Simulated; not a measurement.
# Layer-resolved density of states of two layers of 1T-SnI₂

The density of states of two layers of 1T-SnI₂, projected onto the atoms of each layer (PBE-D3(BJ), 18 × 18 k-points in the plane). Symbols along the top name the layers, the dashed line is the valence edge. The brightest or darkest 1 % of values share one colour.

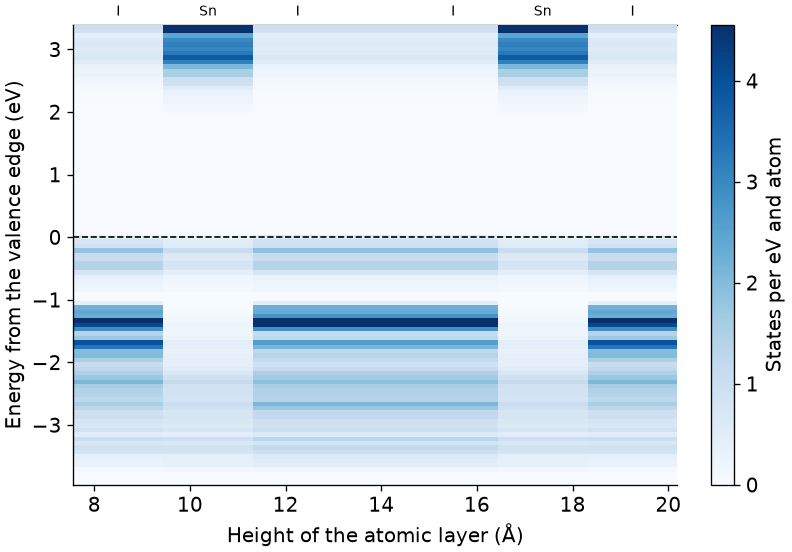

On this mesh of k-points the gap is 1.97 eV, and no layer has states in it. In the top 1 eV of the valence band the I layers at 8.5, 12.3, 15.5 and 19.3 Å have the most states per atom (0.73 per eV), in the lowest 1 eV of the conduction band the Sn layers at 10.4 and 17.4 Å (1.26). Only some of the empty bands were computed, so the map stops below the last of them and may lack states near its top. Spin–orbit coupling is left out. Whether such a sheet can be made isn't tested here.

The run (SCF and DOS, PBE-D3(BJ), SnI2, 6 atoms, k-mesh 18×18×1, cutoff 420 eV) took 64 s on 2 threads of Intel Xeon Platinum 8488C (Sapphire Rapids), shared host.
